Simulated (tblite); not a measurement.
## Geometry relaxation of C4H14Si4 (part 1 of 2)

- system: C4H14Si4
- method: GFN2-xTB geometry optimisation, gas phase (tblite 0.8.0)

It belongs to a series of runs on one base structure; here: constitutional isomer.

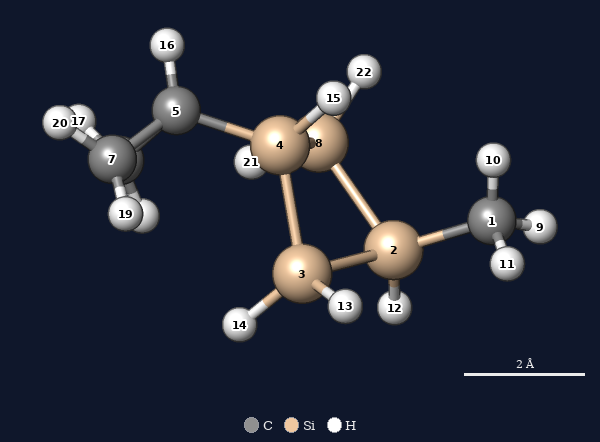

**Figure 1.** The starting structure (ball-and-stick view, seen at a tilt; atoms are numbered from 1 in the order of the input). Bond lengths as drawn: C–C 1.50 to 1.53 Å, C–H 1.09 to 1.13 Å, C–Si 1.84 to 1.85 Å, H–Si 1.45 to 1.49 Å and Si–Si 2.19 to 2.26 Å.

The input
```
{"job": {"kind": "relax", "xc": "GFN2-xTB", "basis": "xTB"}, "charge": 0, "multiplicity": 1}
C     -3.482900     0.406800     0.629000
Si    -2.264100    -0.228600    -0.613500
Si    -0.540000     1.169900    -0.970900
Si     0.409900     0.291900     0.797600
C      2.210900    -0.087300     0.724500
C      2.636400    -0.658000    -0.631800
C      3.151800     0.691900    -0.153000
Si    -0.737000    -1.584000     0.349900
H     -4.461700    -0.139400     0.566800
H     -3.110600     0.417000     1.676500
H     -3.718500     1.454600     0.349500
H     -2.831500    -0.827100    -1.816500
H     -1.056100     2.554900    -0.802100
H      0.056100     0.877500    -2.273900
H      0.019500     0.888400     2.099600
H      2.639500    -0.591900     1.610600
H      3.302600    -1.543400    -0.497800
H      1.916000    -0.633800    -1.460400
H      2.835600     1.588200    -0.692600
H      4.224000     0.633500     0.187700
H     -0.000600    -2.379100    -0.620800
H     -1.209800    -2.282600     1.540800
```

The first line tells a small driver script what to run in tblite; the rest is the geometry in Å.

Machine: 1 CPU thread, shared host.

Launch command:
```bash
OMP_NUM_THREADS=1 python <driver script> task.json out
```

The program's output
```
step      E/eV     max force
  0    -611.24533    3.237
  1    -611.64296    1.027
  2    -611.79322    0.909
  3    -611.90591    0.891
  4    -612.02945    0.760
  5    -612.13005    0.647
  6    -612.20243    0.504
  7    -612.25020    0.469
  8    -612.29365    0.434
  9    -612.33506    0.479
 10    -612.36941    0.361
 11    -612.38798    0.213
 12    -612.39545    0.168
 13    -612.40011    0.159
 14    -612.40524    0.140
 15    -612.41011    0.185
 16    -612.41513    0.198
 17    -612.42064    0.195
 18    -612.42645    0.155
 19    -612.43187    0.198
 20    -612.43628    0.199
 21    -612.43958    0.148
 22    -612.44251    0.138
 23    -612.44572    0.118
 24    -612.44933    0.148
 25    -612.45320    0.125
 26    -612.45716    0.168
 27    -612.46129    0.155
 28    -612.46582    0.170
 29    -612.47034    0.160
 30    -612.47418    0.120
 31    -612.47774    0.147
 32    -612.48216    0.253
 33    -612.48792    0.293
 34    -612.49376    0.229
 35    -612.49787    0.147
 36    -612.50037    0.086
 37    -612.50234    0.145
 38    -612.50465    0.151
 39    -612.50724    0.122
 40    -612.50977    0.110
 41    -612.51221    0.098
 42    -612.51486    0.136
 43    -612.51768    0.130
 44    -612.52004    0.106
 45    -612.52165    0.095
 46    -612.52301    0.088
 47    -612.52466    0.124
 48    -612.52663    0.135
 49    -612.52832    0.088
 50    -612.52943    0.066
 51    -612.53009    0.058
 52    -612.53074    0.065
 53    -612.53139    0.063
 54    -612.53209    0.095
 55    -612.53269    0.097
 56    -612.53324    0.074
 57    -612.53376    0.052
 58    -612.53424    0.057
 59    -612.53465    0.056
 60    -612.53501    0.045
 61    -612.53538    0.046
 62    -612.53580    0.052
 63    -612.53630    0.054
 64    -612.53681    0.055
 65    -612.53732    0.059
 66    -612.53785    0.057
 67    -612.53840    0.069
 68    -612.53895    0.054
 69    -612.53952    0.066
 70    -612.54023    0.089
 71    -612.54125    0.092
 72    -612.54259    0.089
 73    -612.54399    0.090
 74    -612.54514    0.066
 75    -612.54598    0.056
 76    -612.54680    0.061
 77    -612.54777    0.095
 78    -612.54876    0.111
 79    -612.54998    0.091
 80    -612.55153    0.078
 81    -612.55279    0.080
 82    -612.55387    0.067
 83    -612.55464    0.063
 84    -612.55511    0.058
 85    -612.55558    0.064
 86    -612.55607    0.072
 87    -612.55668    0.052
 88    -612.55721    0.053
 89    -612.55781    0.058
 90    -612.55844    0.077
 91    -612.55904    0.069
 92    -612.55952    0.065
 93    -612.55990    0.041
 94    -612.56025    0.042
 95    -612.56063    0.045
 96    -612.56105    0.061
 97    -612.56152    0.057
 98    -612.56194    0.037
 99    -612.56218    0.029
100    -612.56239    0.035
101    -612.56265    0.041
102    -612.56297    0.045
103    -612.56339    0.058
104    -612.56395    0.058
105    -612.56473    0.086
106    -612.56567    0.095
107    -612.56653    0.069
108    -612.56715    0.056
109    -612.56767    0.054
110    -612.56814    0.062
111    -612.56887    0.074
112    -612.56980    0.067
113    -612.57072    0.073
114    -612.57128    0.046
115    -612.57163    0.031
116    -612.57189    0.032
117    -612.57221    0.037
118    -612.57259    0.046
119    -612.57305    0.049
120    -612.57355    0.045
121    -612.57406    0.056
122    -612.57453    0.053
123    -612.57492    0.037
124    -612.57518    0.034
125    -612.57535    0.030
126    -612.57549    0.031
127    -612.57567    0.028
128    -612.57585    0.029
129    -612.57601    0.023
130    -612.57611    0.020
131    -612.57617    0.019
132    -612.57622    0.017
133    -612.57626    0.016
134    -612.57630    0.015
135    -612.57636    0.017
136    -612.57643    0.022
137    -612.57653    0.026
138    -612.57665    0.027
139    -612.57677    0.026
140    -612.57687    0.021
141    -612.57695    0.019
142    -612.57702    0.021
143    -612.57709    0.022
144    -612.57716    0.022
145    -612.57726    0.026
146    -612.57739    0.029
147    -612.57755    0.036
148    -612.57771    0.028
149    -612.57784    0.023
150    -612.57796    0.027
151    -612.57806    0.026
152    -612.57816    0.020
153    -612.57823    0.015
154    -612.57828    0.018
155    -612.57834    0.025
156    -612.57840    0.023
157    -612.57846    0.015
158    -612.57850    0.012
159    -612.57853    0.011
160    -612.57855    0.012
161    -612.57858    0.012
162    -612.57861    0.012
163    -612.57863    0.011
164    -612.57865    0.008
```

Trajectory as extended XYZ (Å, eV, eV/Å), 10 of the 165 frames kept, from step=0 to step=164
```
22
Properties=species:S:1:pos:R:3:forces:R:3 step=0 energy=-611.24533
C    -3.4829    0.4068    0.6290   -1.6110   0.7280   0.5630
Si   -2.2641   -0.2286   -0.6135   -0.6450  -1.0440  -1.1520
Si   -0.5400    1.1699   -0.9709   -0.8160   2.5710  -1.7900
Si    0.4099    0.2919    0.7976    1.2580   0.1700   2.4260
C     2.2109   -0.0873    0.7245    0.8110  -0.1390  -0.3450
C     2.6364   -0.6580   -0.6318    0.4430   0.1820   1.0680
C     3.1518    0.6919   -0.1530    1.1620  -1.2480   0.2750
Si   -0.7370   -1.5840    0.3499   -0.4270  -1.6380   0.8030
H    -4.4617   -0.1394    0.5668    0.9660   0.4280   0.3280
H    -3.1106    0.4170    1.6765   -0.3350  -0.1440  -0.8340
H    -3.7185    1.4546    0.3495    0.0210  -0.5080   0.3770
H    -2.8315   -0.8271   -1.8165   -0.4820   0.0230  -0.1370
H    -1.0561    2.5549   -0.8021    0.4310  -0.0550  -0.3610
H     0.0561    0.8775   -2.2739    0.0960   0.3090  -0.0390
H     0.0195    0.8884    2.0996    0.1970   0.0650  -0.1570
H     2.6395   -0.5919    1.6106   -0.1110   0.3940  -0.6440
H     3.3026   -1.5434   -0.4978   -0.6240   0.8960  -0.7890
H     1.9160   -0.6338   -1.4604    0.5410  -0.3620   0.5030
H     2.8356    1.5882   -0.6926    0.1880  -0.4120   0.4210
H     4.2240    0.6335    0.1877   -1.1480   0.6020  -0.5390
H    -0.0006   -2.3791   -0.6208   -0.0290  -0.3740   0.0760
H    -1.2098   -2.2826    1.5408    0.1130  -0.4420  -0.0520
22
Properties=species:S:1:pos:R:3:forces:R:3 step=18 energy=-612.42645
C    -3.5715    0.4025    0.5470    0.0480  -0.0290   0.0030
Si   -2.3400   -0.3155   -0.7257    0.0080   0.0510   0.0130
Si   -0.6345    1.3175   -0.9709   -0.0700  -0.0890  -0.0180
Si    0.4374    0.2800    0.8615    0.1370   0.0220   0.0070
C     2.2794   -0.1037    0.7347    0.0040  -0.1170  -0.0690
C     2.7134   -0.6697   -0.5877    0.1220   0.0380  -0.0580
C     3.2163    0.6676   -0.1458   -0.0540  -0.0340  -0.0480
Si   -0.8359   -1.6749    0.4774   -0.0060   0.0240  -0.0230
H    -4.4992   -0.1555    0.6093   -0.0310   0.0110  -0.0810
H    -3.1257    0.3777    1.5365    0.0180   0.0820   0.0530
H    -3.8082    1.4373    0.3194   -0.1010  -0.0330   0.0240
H    -3.1633   -0.7972   -1.8465   -0.0210  -0.0110  -0.0640
H    -0.9469    2.7513   -0.9821   -0.0280   0.0300   0.0750
H     0.0982    1.1646   -2.2381    0.0420  -0.0070  -0.0120
H     0.2700    0.9746    2.1496    0.0010   0.0330   0.0850
H     2.7411   -0.5612    1.6039   -0.0240   0.0160  -0.0100
H     3.4086   -1.4978   -0.6040   -0.0300   0.0170  -0.0130
H     1.9875   -0.6988   -1.3941    0.1160  -0.0120   0.1020
H     2.8402    1.5454   -0.6552    0.0610  -0.0380   0.0420
H     4.2544    0.7355    0.1584   -0.1150   0.0830  -0.0560
H    -0.1010   -2.5856   -0.4122    0.0150  -0.0510  -0.0390
H    -1.2305   -2.5745    1.5637   -0.0950   0.0140   0.0880
22
Properties=species:S:1:pos:R:3:forces:R:3 step=36 energy=-612.50037
C    -3.6664    0.3963    0.4993    0.0220   0.0070  -0.0130
Si   -2.3580   -0.2716   -0.7235    0.0260  -0.0340   0.0430
Si   -0.6185    1.3202   -0.9005    0.0010  -0.0710   0.0490
Si    0.5149    0.1900    0.8495   -0.0450  -0.0490   0.0030
C     2.3590   -0.1911    0.6716   -0.0510  -0.0180  -0.0400
C     2.8862   -0.6961   -0.6398    0.0160   0.0600  -0.0340
C     3.2137    0.6901   -0.1940   -0.0060   0.0140   0.0330
Si   -0.9272   -1.6691    0.5417   -0.0100   0.0060  -0.0270
H    -4.5181   -0.2686    0.6090    0.0310  -0.0190  -0.0320
H    -3.2174    0.5112    1.4825   -0.0270   0.0490   0.0070
H    -4.0482    1.3667    0.1972   -0.0140   0.0000  -0.0060
H    -3.1371   -0.7165   -1.8964    0.0460  -0.0010  -0.0020
H    -0.9798    2.7359   -0.7583    0.0540   0.0310  -0.0040
H     0.1383    1.2712   -2.1627   -0.0450   0.0500  -0.0190
H     0.4452    0.9021    2.1435   -0.0070  -0.0310   0.0320
H     2.8537   -0.6082    1.5444   -0.0270   0.0680  -0.0250
H     3.6732   -1.4383   -0.6278   -0.0590   0.0180  -0.0290
H     2.2009   -0.7970   -1.4705    0.0000  -0.0750   0.0400
H     2.7286    1.5063   -0.7128    0.0620   0.0000   0.0340
H     4.2203    0.9131    0.1276    0.0200   0.0040  -0.0320
H    -0.2585   -2.7157   -0.2480   -0.0400  -0.0440   0.0180
H    -1.5152   -2.4116    1.6670    0.0510   0.0330   0.0030
22
Properties=species:S:1:pos:R:3:forces:R:3 step=55 energy=-612.53269
C    -3.7245    0.4001    0.4405   -0.0170   0.0190   0.0080
Si   -2.3341   -0.2462   -0.6940   -0.0370  -0.0220   0.0120
Si   -0.5984    1.3409   -0.8262    0.0550  -0.0330   0.0730
Si    0.5507    0.1043    0.8415    0.0100   0.0110  -0.0280
C     2.4032   -0.2003    0.6328    0.0090  -0.0010  -0.0050
C     2.9460   -0.6868   -0.6782    0.0070   0.0070  -0.0120
C     3.2187    0.7129   -0.2386   -0.0120   0.0050  -0.0060
Si   -0.9626   -1.6949    0.5736    0.0020  -0.0070   0.0120
H    -4.4981   -0.3452    0.5993    0.0100  -0.0090   0.0000
H    -3.3181    0.6617    1.4142   -0.0060  -0.0040   0.0000
H    -4.2060    1.2885    0.0432    0.0000  -0.0020  -0.0370
H    -3.0151   -0.6966   -1.9203   -0.0210  -0.0160  -0.0330
H    -0.8796    2.7591   -0.5672   -0.0120   0.0070   0.0000
H     0.0701    1.3781   -2.1367    0.0190   0.0100   0.0030
H     0.4811    0.7227    2.1835   -0.0030   0.0170   0.0200
H     2.9193   -0.5783    1.5089    0.0090  -0.0020  -0.0050
H     3.7640   -1.3928   -0.6696   -0.0100  -0.0170  -0.0010
H     2.2587   -0.8391   -1.4987   -0.0150   0.0100   0.0120
H     2.7080    1.5123   -0.7561    0.0000   0.0130   0.0060
H     4.2195    0.9743    0.0749   -0.0040  -0.0210  -0.0140
H    -0.4562   -2.8895   -0.1186    0.0110   0.0230  -0.0110
H    -1.5570   -2.2657    1.7910    0.0050   0.0130   0.0070
22
Properties=species:S:1:pos:R:3:forces:R:3 step=73 energy=-612.54399
C    -3.7703    0.4033    0.3629    0.0110  -0.0020   0.0230
Si   -2.3092   -0.2557   -0.6710   -0.0030   0.0370  -0.0230
Si   -0.5679    1.3453   -0.7446   -0.0180  -0.0330   0.0520
Si    0.5849    0.1055    0.9065   -0.0370  -0.0640  -0.0510
C     2.4301   -0.2023    0.6300    0.0080  -0.0020  -0.0140
C     2.8938   -0.6819   -0.7142    0.0020   0.0150  -0.0270
C     3.2163    0.7069   -0.2718    0.0130  -0.0110  -0.0350
Si   -0.9511   -1.6836    0.6292    0.0680  -0.0210   0.0450
H    -4.4999   -0.3726    0.5740   -0.0090  -0.0150  -0.0210
H    -3.4094    0.7732    1.3184   -0.0090   0.0340   0.0150
H    -4.2930    1.2187   -0.1299    0.0300  -0.0220   0.0000
H    -2.9417   -0.7379   -1.9140    0.0290  -0.0120  -0.0240
H    -0.8977    2.7451   -0.4493    0.0010   0.0270  -0.0200
H     0.1481    1.4299   -2.0264   -0.0160   0.0260  -0.0250
H     0.5343    0.6983    2.2579    0.0290   0.0290   0.0410
H     2.9842   -0.5931    1.4761   -0.0050  -0.0250   0.0100
H     3.7033   -1.3964   -0.7713   -0.0320  -0.0120   0.0440
H     2.1546   -0.8193   -1.4909   -0.0130   0.0400  -0.0110
H     2.7114    1.5365   -0.7463   -0.0360  -0.0420   0.0000
H     4.2430    0.9256   -0.0144   -0.0020   0.0160   0.0230
H    -0.4598   -2.8784   -0.0767    0.0070   0.0320   0.0200
H    -1.5145   -2.2477    1.8650   -0.0170   0.0050  -0.0220
```

Timing: the GFN2-xTB geometry optimisation behind this (22 atoms in its input) took 3.5 s of wall time on one thread of Arm Neoverse N1, with a peak memory of 0.18 GiB. The machine was shared with other jobs.
